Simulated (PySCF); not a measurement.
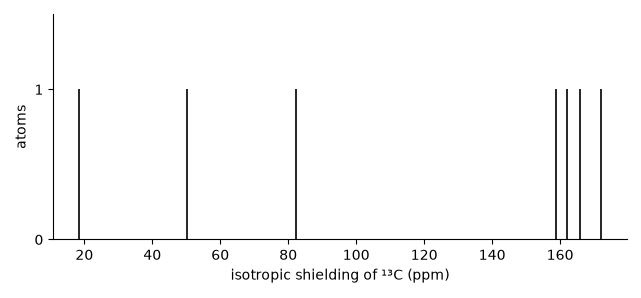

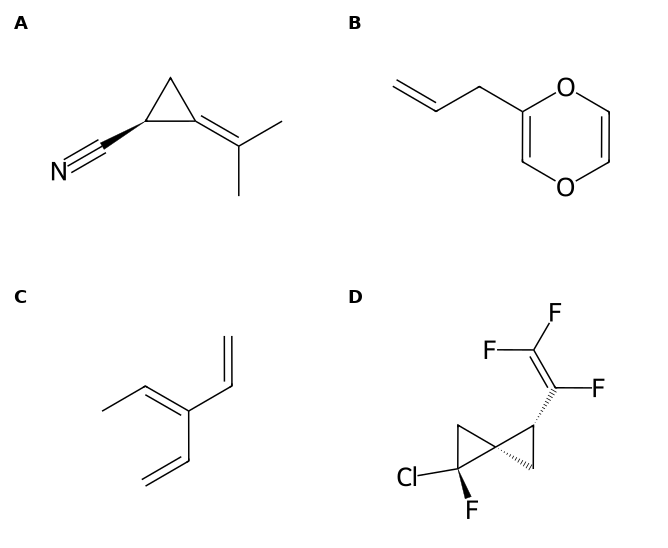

The sticks are computed shieldings of one of the molecules, for one fixed geometry (GFN2-xTB) with near-equal lines merged to their mean. Low shielding means a high chemical shift. Method: GIAO PBE0/pcSseg-1 NMR shielding, non-relativistic, gas phase (PySCF 2.14.0).

Question: Which molecule gives this pattern?

Answer: D, `FC(F)=C(F)[C@@H]1C[C@]12C[C@@]2(F)Cl`. Its 7 C atoms give lines at 18.5, 50.1, 82.2, 158.8, 162.1, 165.9, 171.9 ppm.

Cost: 4 timed runs behind this (PBE0/pcSseg-1 NMR shielding; inputs of 17 atoms) took 17 to 58 s of wall time each, on one thread (processor not recorded).
